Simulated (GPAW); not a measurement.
## 1T-BiTeI monolayer: work function by functional and basis

Wanted: work functions and dipole of 1T-BiTeI monolayer, with the cost of each level. Where a layer proves gapped, the work function hangs on where the smearing puts the Fermi level, and the band edges take its place.

Calculated with GPAW 26.7.0; GPAW, PAW setups; layer in a repeated cell with vacuum, relaxation of atoms and in-plane cell, in the first sound run; inputs show where later runs differ.

### 1. Set-up

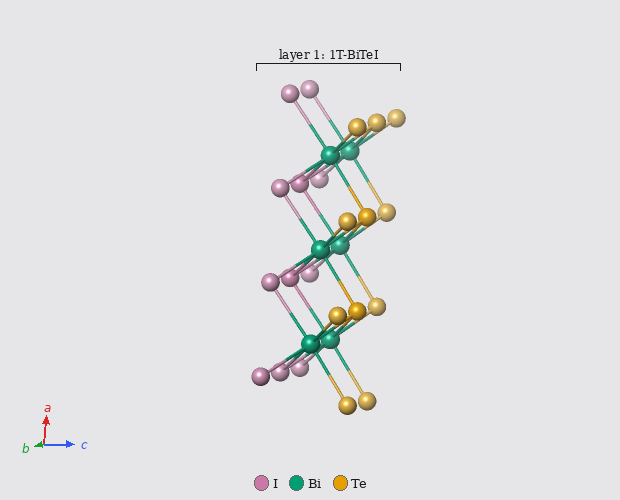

Start, viewed from the side, with the c axis across the page; iodine pink, bismuth teal, tellurium orange. 2×1×1 cells are drawn. Some periodic images of atoms are drawn too.

The cell holds 3 atoms: 1 I, 1 Bi and 1 Te. Cell: a = 4.377 Å, b = 4.377 Å, c = 21.226 Å, α = 90.0°, β = 90.0°, γ = 120.0°. Vacuum lies along c.

### 2. Relaxation

The atoms are relaxed first, since the surface dipole, and with it the work function, follows the positions of the outer layers.

File run.py:

```python
import json
import numpy as np
from ase import Atoms
from ase.filters import FrechetCellFilter
from ase.optimize import BFGS
from gpaw import GPAW, PW

slab = Atoms(
    ['I', 'Bi', 'Te'],
    positions=[
        [2.18863, 1.26360, 9.00000],
        [0.00000, 0.00000, 10.68506],
        [-0.00000, 2.52721, 12.22565]],
    cell=[[4.37725, 0.0, 0.0], [-2.18862, 3.79081, 0.0], [0.0, 0.0, 21.2256]],
    pbc=[True, True, True])

slab.calc = GPAW(mode=PW(600), xc='PBE', kpts={'size': (9, 9, 1), 'gamma': True},
                 occupations={'name': 'fermi-dirac', 'width': 0.05}, nbands='160%',
                 convergence={'density': 1e-05}, maxiter=200,
                 symmetry={'tolerance': 1e-3}, txt='slab.txt')
result = {}
# The in-plane cell is free; stress needs a cell that repeats along all three vectors
path = []
opt = BFGS(FrechetCellFilter(slab, mask=[1, 1, 0, 0, 0, 1]), maxstep=0.2)
opt.attach(lambda: path.append((slab.get_potential_energy(), slab.positions.tolist(), slab.get_forces().tolist())))
result['relaxed'] = bool(opt.run(fmax=0.02, steps=45))
result['path'] = path
result['cell'] = slab.cell.tolist()
print('in-plane lattice', slab.cell.cellpar().round(4)[[0, 1, 5]])
energy = slab.get_potential_energy()
fermi = slab.calc.get_fermi_level()
v = slab.calc.get_electrostatic_potential().mean((0, 1)) - fermi
n = slab.calc.get_pseudo_density().mean((0, 1))
L = slab.cell[2, 2]
z = np.arange(len(v)) * L / len(v)
low, high = slab.positions[:, 2].min(), slab.positions[:, 2].max()
below, above = np.interp([low - 6.8, high + 6.8], z, v)
slopes = [np.interp(x, z, np.gradient(v, z)) for x in (low - 6.8, high + 6.8)]
eps = np.array([[slab.calc.get_eigenvalues(k, s) for k in range(len(slab.calc.get_ibz_k_points()))]
                for s in range(slab.calc.get_number_of_spins())]) - fermi
top, bottom = eps[eps < 0].max(), eps[eps > 0].min()
dipole = slab.get_dipole_moment()[2]
print(f'energy {energy:.4f} eV, Fermi level {fermi:.4f} eV, dipole {dipole:.5f} e A')
print(f'potential 6.8 A off the faces, from the Fermi level: lower {below:.4f} eV, upper {above:.4f} eV')
print(f'slope of the potential there: lower {slopes[0]:.5f}, upper {slopes[1]:.5f} eV/A')
print(f'nearest levels on the mesh: {top:.4f} and {bottom:.4f} eV')
print('magnetic moment', round(slab.get_magnetic_moment(), 3))
result.update(energy=energy, fermi=fermi, dipole=dipole, below=below, above=above, slopes=slopes, edges=[top, bottom],
              z=z.tolist(), v=v.tolist(), n=n.tolist(), positions=slab.positions.tolist(),
              forces=slab.get_forces(apply_constraint=False).tolist(), moments=slab.get_magnetic_moments().tolist())
json.dump(result, open('result.json', 'w'))
```

On the command line:

```bash
OMP_NUM_THREADS=1 OPENBLAS_NUM_THREADS=1 python run.py
```

What it wrote:

```text
Step          Energy          fmax
BFGS:    0       -9.975455        1.971479
BFGS:    1      -10.117736        1.633387
BFGS:    2      -10.411109        0.516927
BFGS:    3      -10.427402        0.300284
BFGS:    4      -10.432512        0.271110
BFGS:    5      -10.440165        0.316707
BFGS:    6      -10.452113        0.300934
BFGS:    7      -10.462887        0.285257
BFGS:    8      -10.469968        0.319510
BFGS:    9      -10.473980        0.242524
BFGS:   10      -10.476240        0.146140
BFGS:   11      -10.477681        0.055563
BFGS:   12      -10.478052        0.012777
in-plane lattice [  4.4186   4.4186 119.9999]
energy -10.4781 eV, Fermi level -1.9710 eV, dipole 0.04794 e A
potential 6.8 A off the faces, from the Fermi level: lower 5.0751 eV, upper 4.9817 eV
slope of the potential there: lower 0.02426, upper 0.02423 eV/A
nearest levels on the mesh: -0.8101 and 0.7001 eV
magnetic moment 0.0
```

The job ended after 14 min (1 thread of Arm Neoverse V1, shared host; peak memory 0.5 GiB).

Numbers from this step:

```yaml
dipole_along_the_normal: 0.04794 e·Å
levels_nearest_the_fermi_level_on_the_mesh: -0.8101, 0.7001 eV from the Fermi level
```

Electrostatic potential energy of an electron (without an applied field's), less the Fermi level, planar mean against z:

```csv
z (Å),"electrostatic potential energy of an electron (without an applied field's), less the Fermi level, planar mean (eV)"
0,5.03
2,5.08
4,5.13
6,5.16
8,-0.469
10,-2.04
12,-6.70
14,4.26
16,4.90
18,4.95
20,5.00
```

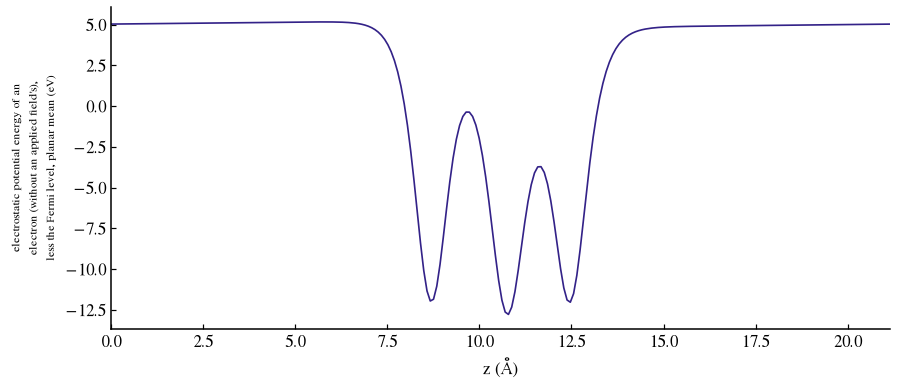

Electrostatic potential energy of an electron (without an applied field's), less the Fermi level, planar mean, plotted against z.

The pseudo valence density, planar mean oscillates, so the rows of the table below give means over windows of 1 Å about each position, cut where the curve ends. Its maxima inside the range that stand out by 2 % of the span (Å: e/Å³): 8.1: 0.224, 9.2: 0.253, 10.8: 0.874, 12.9: 0.195. Its minima: 8.7: 0.111, 9.7: 0.187, 12.6: 0.0875.

Pseudo valence density, planar mean against z; means over each step:

```csv
z (Å),"pseudo valence density, planar mean (e/Å³)"
5,5.9e-5
6,0.00116
7,0.0222
8,0.163
9,0.190
10,0.289
11,0.599
12,0.209
13,0.147
14,0.0338
15,0.00216
16,1.3e-4
17,8.2e-6
```

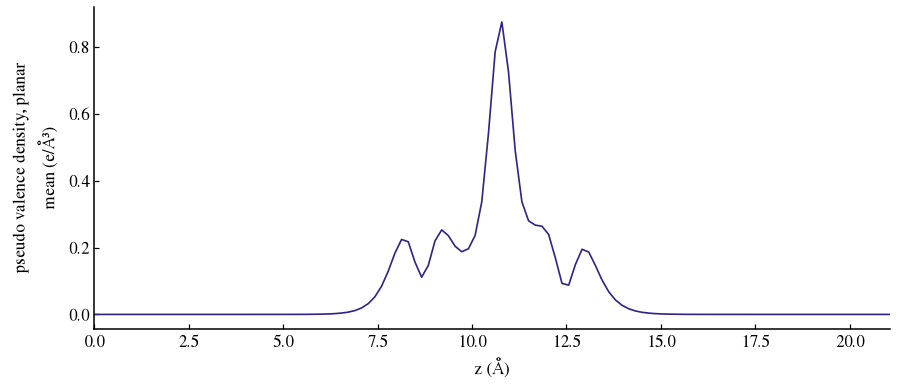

Pseudo valence density, planar mean against z.

The relaxation lowered the energy of the cell by 0.503 eV (energies extrapolated to zero smearing; the optimiser's log prints free energies). The largest force left on a free atom is 0.013 eV/Å.

### 3. Plane waves, PBE

The work function is the vacuum plateau of the electrostatic potential less the Fermi level; a dipole layer lets the two faces have plateaus of their own.

This step: GPAW, PAW setups; slab in vacuum (GPAW 26.7.0).

The cell differs from the one that the last finished run ended in (c 21.226 → 21.772 Å).

Changes to run.py since step 2:

```diff
@@ -3,4 +3,2 @@
 from ase import Atoms
-from ase.filters import FrechetCellFilter
-from ase.optimize import BFGS
 from gpaw import GPAW, PW
@@ -10,21 +8,14 @@
     positions=[
-        [2.18863, 1.26360, 9.00000],
-        [0.00000, 0.00000, 10.68506],
-        [-0.00000, 2.52721, 12.22565]],
-    cell=[[4.37725, 0.0, 0.0], [-2.18862, 3.79081, 0.0], [0.0, 0.0, 21.2256]],
-    pbc=[True, True, True])
+        [2.20931, 1.27554, 9.00000],
+        [0.00000, 0.00000, 11.06936],
+        [-0.00000, 2.55109, 12.77241]],
+    cell=[[4.41861, -0.0, 0.0], [-2.2093, 3.82663, 0.0], [0.0, 0.0, 21.7724]],
+    pbc=[True, True, False])
 
-slab.calc = GPAW(mode=PW(600), xc='PBE', kpts={'size': (9, 9, 1), 'gamma': True},
+slab.calc = GPAW(mode=PW(400), xc='PBE', kpts={'size': (9, 9, 1), 'gamma': True},
                  occupations={'name': 'fermi-dirac', 'width': 0.05}, nbands='160%',
                  convergence={'density': 1e-05}, maxiter=200,
+                 poissonsolver={'dipolelayer': 'xy'},
                  symmetry={'tolerance': 1e-3}, txt='slab.txt')
 result = {}
-# The in-plane cell is free; stress needs a cell that repeats along all three vectors
-path = []
-opt = BFGS(FrechetCellFilter(slab, mask=[1, 1, 0, 0, 0, 1]), maxstep=0.2)
-opt.attach(lambda: path.append((slab.get_potential_energy(), slab.positions.tolist(), slab.get_forces().tolist())))
-result['relaxed'] = bool(opt.run(fmax=0.02, steps=45))
-result['path'] = path
-result['cell'] = slab.cell.tolist()
-print('in-plane lattice', slab.cell.cellpar().round(4)[[0, 1, 5]])
 energy = slab.get_potential_energy()
```

What it wrote:

```text
energy -10.4235 eV, Fermi level -2.0487 eV, dipole 0.03429 e A
potential 6.8 A off the faces, from the Fermi level: lower 5.2145 eV, upper 4.8457 eV
slope of the potential there: lower 0.00004, upper 0.00004 eV/A
nearest levels on the mesh: -0.8113 and 0.7010 eV
magnetic moment 0.0
```

The job ended after 40 s (1 thread; peak memory 0.25 GiB).

This step gave:

```yaml
dipole_along_the_normal: 0.03429 e·Å
levels_nearest_the_fermi_level_on_the_mesh: -0.8113, 0.7010 eV from the Fermi level
upper_work_function: 4.846 eV
lower_work_function: 5.214 eV
upper_ionisation_energy: 5.657 eV
```

Table of electrostatic potential energy of an electron (without an applied field's), less the Fermi level, planar mean by z:

```csv
z (Å),"electrostatic potential energy of an electron (without an applied field's), less the Fermi level, planar mean (eV)"
0,5.03
2,5.21
4,5.21
6,5.21
8,2.81
10,-0.383
12,-3.81
14,3.44
16,4.84
18,4.85
20,4.85
```

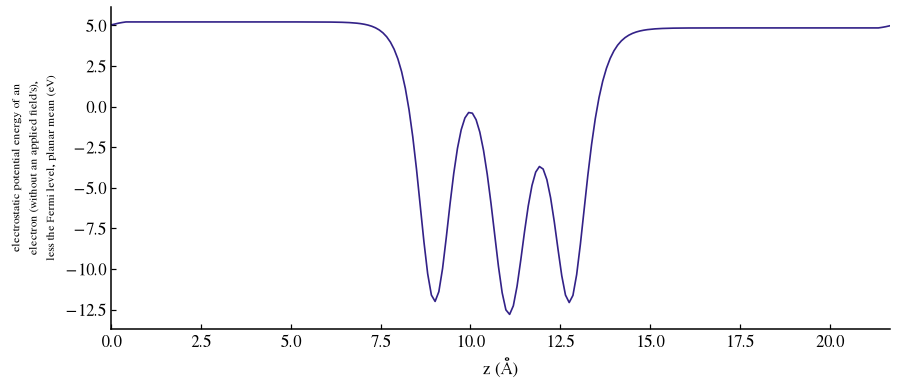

Electrostatic potential energy of an electron (without an applied field's), less the Fermi level, planar mean, plotted against z.

The pseudo valence density, planar mean oscillates, so the rows of the table below give means over windows of 2 Å about each position, cut where the curve ends. Its maxima inside the range that stand out by 2 % of the span (Å: e/Å³): 8.5: 0.229, 9.5: 0.252, 11.0: 0.847, 13.3: 0.198. Its minima: 8.9: 0.119, 10.2: 0.191, 12.9: 0.0848.

The pseudo valence density, planar mean by z; means over each step:

```csv
z (Å),"pseudo valence density, planar mean (e/Å³)"
4,2.8e-6
6,0.00108
8,0.105
10,0.296
12,0.346
14,0.0799
16,7.1e-4
18,2.7e-6
```

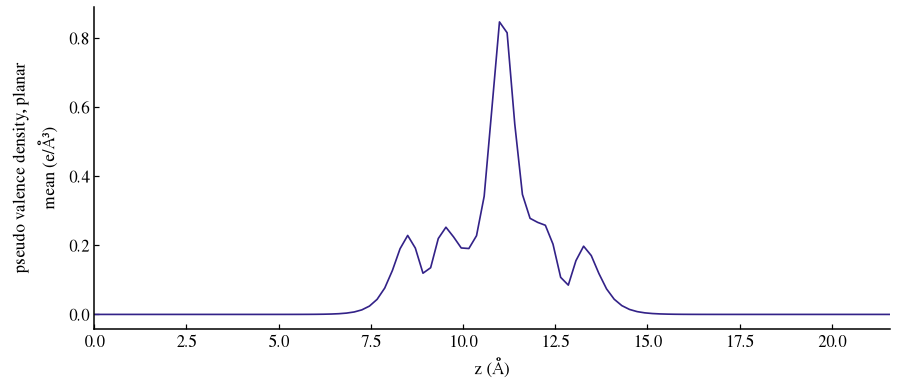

Pseudo valence density, planar mean against z.

The layer is gapped, so the Fermi level lies somewhere inside the gap, set by smearing and numerics, and these work functions are no property of the material; the band edges below the vacuum level are. The potential is flat to 3.9e-5 eV/Å where it is read, so the vacuum is wide enough.

### 4. Self-consistent run: xc = "RPBE"

The same geometry under RPBE, to see how far the functional moves the levels against the vacuum.

Changes to run.py since step 3:

```diff
@@ -14,3 +14,3 @@
 
-slab.calc = GPAW(mode=PW(400), xc='PBE', kpts={'size': (9, 9, 1), 'gamma': True},
+slab.calc = GPAW(mode=PW(400), xc='RPBE', kpts={'size': (9, 9, 1), 'gamma': True},
                  occupations={'name': 'fermi-dirac', 'width': 0.05}, nbands='160%',
```

What it wrote:

```text
energy -9.5883 eV, Fermi level -1.9314 eV, dipole 0.03463 e A
potential 6.8 A off the faces, from the Fermi level: lower 5.1053 eV, upper 4.7329 eV
slope of the potential there: lower 0.00004, upper 0.00004 eV/A
nearest levels on the mesh: -0.8445 and 0.7343 eV
magnetic moment 0.0
```

Wall time 42 s (1 thread); peak memory 0.25 GiB.

This step gave:

* dipole along the normal: 0.03463 e·Å
* levels nearest the Fermi level on the mesh: -0.8445, 0.7343 eV from the Fermi level
* upper work function: 4.733 eV
* lower work function: 5.105 eV
* upper ionisation energy: 5.577 eV

Electrostatic potential energy of an electron (without an applied field's), less the Fermi level, planar mean against z:

```csv
z (Å),"electrostatic potential energy of an electron (without an applied field's), less the Fermi level, planar mean (eV)"
0,4.92
2,5.11
4,5.11
6,5.10
8,2.70
10,-0.526
12,-3.94
14,3.32
16,4.73
18,4.73
20,4.73
```

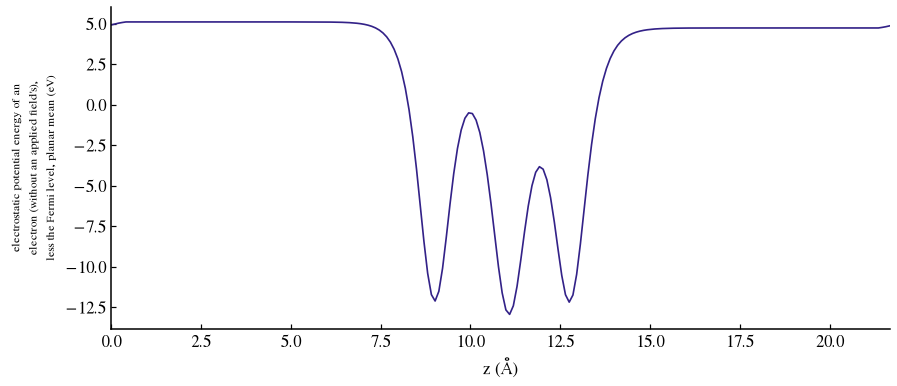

Electrostatic potential energy of an electron (without an applied field's), less the Fermi level, planar mean, plotted against z.

The pseudo valence density, planar mean oscillates, so the rows of the table below give means over windows of 2 Å about each position, cut where the curve ends. Its maxima inside the range that stand out by 2 % of the span (Å: e/Å³): 8.5: 0.229, 9.5: 0.252, 11.0: 0.847, 13.3: 0.197. Its minima: 8.9: 0.120, 10.2: 0.191, 12.9: 0.0853.

The pseudo valence density, planar mean by z; means over each step:

```csv
z (Å),"pseudo valence density, planar mean (e/Å³)"
4,3.1e-6
6,0.00110
8,0.105
10,0.295
12,0.346
14,0.0798
16,7.3e-4
18,3.0e-6
```

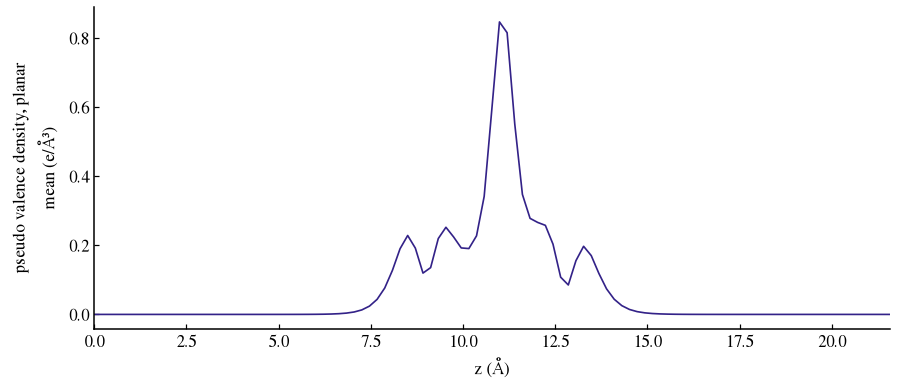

Pseudo valence density, planar mean against z.

Force by atom:

```csv
atom,x (eV/Å),y (eV/Å),z (eV/Å),size
I1,0.000,0.000,-0.163,0.163
Bi2,0.000,0.000,-0.004,0.004
Te3,0.000,0.000,0.167,0.167
```

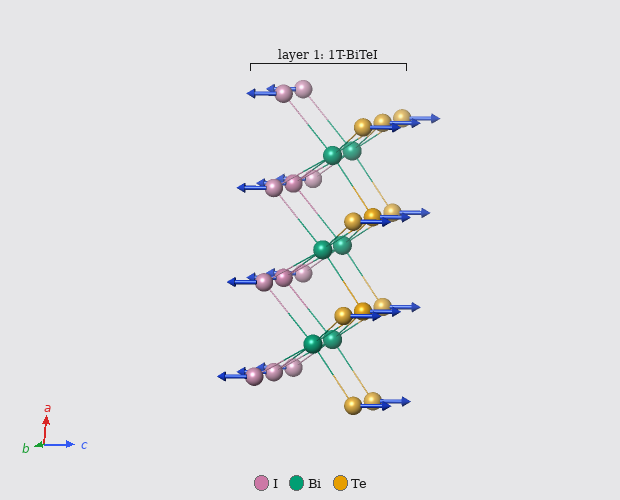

Force as arrows, the longest 0.167 eV/Å. 2×1×1 cells are drawn. Some periodic images of atoms are drawn too.

The highest filled level lies 0.844 eV under the Fermi level, so the ionisation energy from the upper face is 4.733 + 0.844 = 5.577 eV, against 5.657 eV in the base run.

### 5. Self-consistent run: xc = "LDA"

The same geometry under LDA, to see how far the functional moves the levels against the vacuum.

Changes to run.py since step 4:

```diff
@@ -14,3 +14,3 @@
 
-slab.calc = GPAW(mode=PW(400), xc='RPBE', kpts={'size': (9, 9, 1), 'gamma': True},
+slab.calc = GPAW(mode=PW(400), xc='LDA', kpts={'size': (9, 9, 1), 'gamma': True},
                  occupations={'name': 'fermi-dirac', 'width': 0.05}, nbands='160%',
```

What it wrote:

```text
energy -11.9446 eV, Fermi level -2.3552 eV, dipole 0.03509 e A
potential 6.8 A off the faces, from the Fermi level: lower 5.5038 eV, upper 5.1264 eV
slope of the potential there: lower 0.00004, upper 0.00004 eV/A
nearest levels on the mesh: -0.7580 and 0.6481 eV
magnetic moment 0.0
```

The job ended after 40 s (1 thread; peak memory 0.24 GiB).

This step gave:

| Quantity | Value |
| --- | --- |
| dipole along the normal | 0.03509 e·Å |
| levels nearest the Fermi level on the mesh | -0.7580, 0.6481 eV from the Fermi level |
| upper work function | 5.126 eV |
| lower work function | 5.504 eV |
| upper ionisation energy | 5.884 eV |

Table of electrostatic potential energy of an electron (without an applied field's), less the Fermi level, planar mean by z:

```csv
z (Å),"electrostatic potential energy of an electron (without an applied field's), less the Fermi level, planar mean (eV)"
0,5.32
1,5.50
2,5.50
3,5.50
4,5.50
5,5.50
6,5.50
7,5.38
8,3.11
9,-11.6
10,0.00515
11,-12.1
12,-3.41
13,-9.29
14,3.74
15,5.04
16,5.12
17,5.13
18,5.13
19,5.13
20,5.13
21,5.13
```

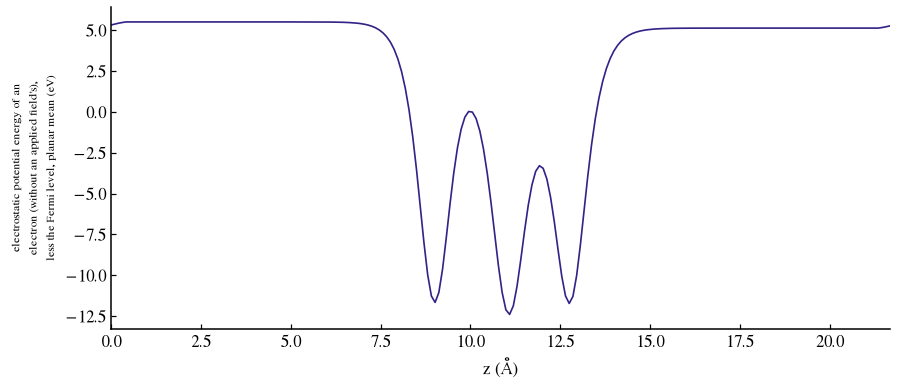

Electrostatic potential energy of an electron (without an applied field's), less the Fermi level, planar mean, plotted against z.

The highest filled level lies 0.758 eV under the Fermi level, so the ionisation energy from the upper face is 5.126 + 0.758 = 5.884 eV, against 5.657 eV in the base run.

### 6. OptPBE vdW: xc = "optPBE-vdW"

The same geometry under optPBE-vdW, to see how far the functional moves the levels against the vacuum (the van der Waals functionals take revPBE setups).

Changes to run.py since step 5:

```diff
@@ -14,3 +14,3 @@
 
-slab.calc = GPAW(mode=PW(400), xc='LDA', kpts={'size': (9, 9, 1), 'gamma': True},
+slab.calc = GPAW(mode=PW(400), xc='optPBE-vdW', kpts={'size': (9, 9, 1), 'gamma': True},
                  occupations={'name': 'fermi-dirac', 'width': 0.05}, nbands='160%',
```

What it wrote:

```text
energy -55.7770 eV, Fermi level -2.1766 eV, dipole 0.03439 e A
potential 6.8 A off the faces, from the Fermi level: lower 5.3979 eV, upper 5.0280 eV
slope of the potential there: lower 0.00004, upper 0.00004 eV/A
nearest levels on the mesh: -0.8229 and 0.7145 eV
magnetic moment 0.0
```

Wall time 57 s (1 thread); peak memory 0.48 GiB.

Numbers from this step:

```
dipole along the normal                    : 0.03439 e·Å
levels nearest the Fermi level on the mesh : -0.8229, 0.7145 eV from the Fermi level
upper work function                        : 5.028 eV
lower work function                        : 5.398 eV
upper ionisation energy                    : 5.851 eV
```

The electrostatic potential energy of an electron (without an applied field's), less the Fermi level, planar mean by z:

```csv
z (Å),"electrostatic potential energy of an electron (without an applied field's), less the Fermi level, planar mean (eV)"
0,5.21
2,5.40
4,5.40
6,5.39
8,2.91
10,-0.419
12,-3.84
14,3.54
16,5.02
18,5.03
20,5.03
```

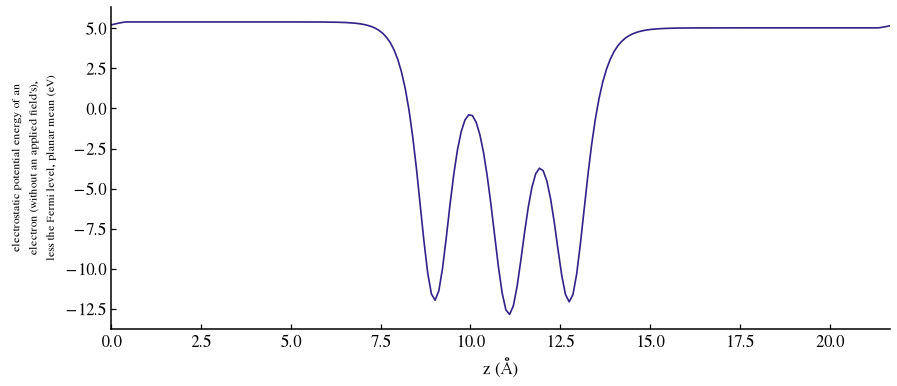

Electrostatic potential energy of an electron (without an applied field's), less the Fermi level, planar mean against z.

The highest filled level lies 0.823 eV under the Fermi level, so the ionisation energy from the upper face is 5.028 + 0.823 = 5.851 eV, against 5.657 eV in the base run.

(Part 1 of 2 ends here.)

[Logs are printed without paths, hosts, clocks, repeated set-up lines and the standing remarks that a program may print on its own settings, such as how far it seeks lower states.]

[Hosts, paths, dates, database ids (printed as entryN), source tags and the programs' standing remarks are cut or masked in the printed files.]
